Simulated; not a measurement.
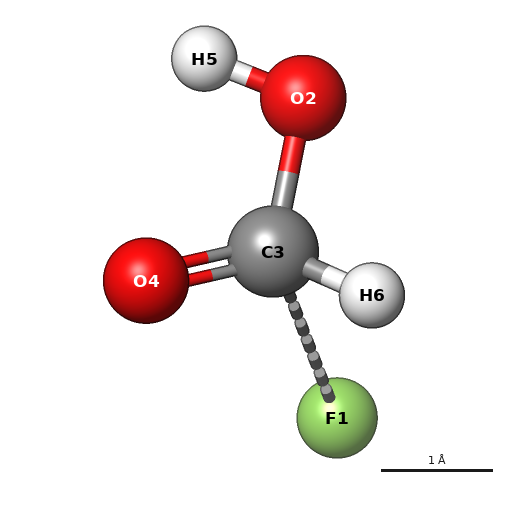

Two molecules or ions; the broken line marks their closest contact (measured against van der Waals radii). State: charge −1, singlet. Geometry: a pair of rigid molecules at a changed separation. Program: an electronic-structure code.

**Which two species are they?**

F and CH2O2 (`O=CO.[F-]`).

**How long is the contact?**

F1···C3 is 3.04 Å.

Give the counterpoise-corrected interaction energy (kcal/mol, monomers kept as in the pair) with RHF-CCSD(T) (frozen core)/def2-TZVPPD; ωB97M-V/def2-TZVPPD.

```tsv
level	interaction energy (kcal/mol)
RHF-CCSD(T) (frozen core)/def2-TZVPPD	−10.5
ωB97M-V/def2-TZVPPD	−11.4
```

Timing: 6 timed runs behind this needed 2.8 to 47 s of wall time each (median 8.7 s), on 2 threads (processor not recorded). The program was a development build.
